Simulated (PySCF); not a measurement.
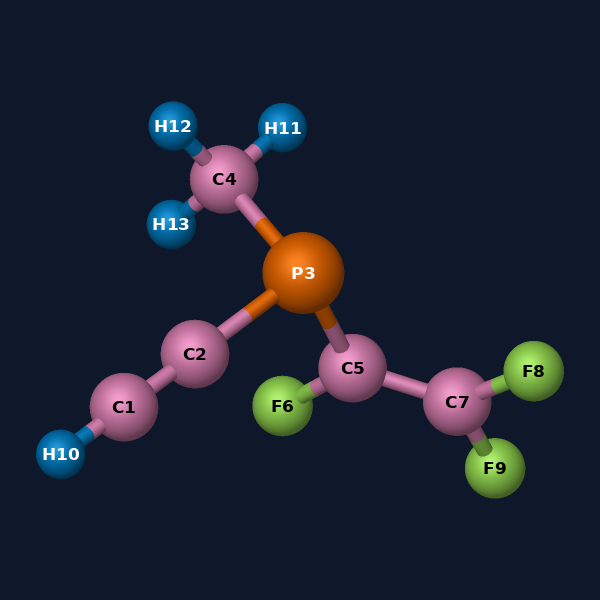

Every bond is drawn as one stick. The geometry was computed by an optimisation with PBE0-D3(BJ)/def2-SVP. No frequency run is at hand to confirm it as a minimum. Computed with PBE0/pcSseg-1 in chloroform (IEF-PCM) (PySCF 2.14.0).

Question: Which bond has the highest Mayer bond order?

Answer: C1–C2, 2.61, at a length of 1.216 Å.

List the Mayer bond orders of C1–C2, C1–H10, C2–P3, P3–C4, P3–C5, C4–H11, C4–H12, C4–H13, C5–F6, C5–C7, C7–F8, C7–F9.

| bond | Mayer order | length (Å) |
| --- | --- | --- |
| C1–C2 | 2.61 | 1.216 |
| C1–H10 | 1.11 | 1.075 |
| C2–P3 | 0.85 | 1.773 |
| P3–C4 | 1.03 | 1.849 |
| P3–C5 | 0.91 | 1.822 |
| C4–H11 | 0.94 | 1.100 |
| C4–H12 | 0.94 | 1.099 |
| C4–H13 | 0.93 | 1.098 |
| C5–F6 | 0.92 | 1.339 |
| C5–C7 | 1.71 | 1.338 |
| C7–F8 | 1.04 | 1.305 |
| C7–F9 | 1.04 | 1.305 |

Cost: the PBE0/pcSseg-1 NMR shielding run behind this (13 atoms in its input) needed 28 s on one thread of Intel Xeon Platinum 8375C, with a peak memory of 0.92 GiB. The host was shared with other jobs.
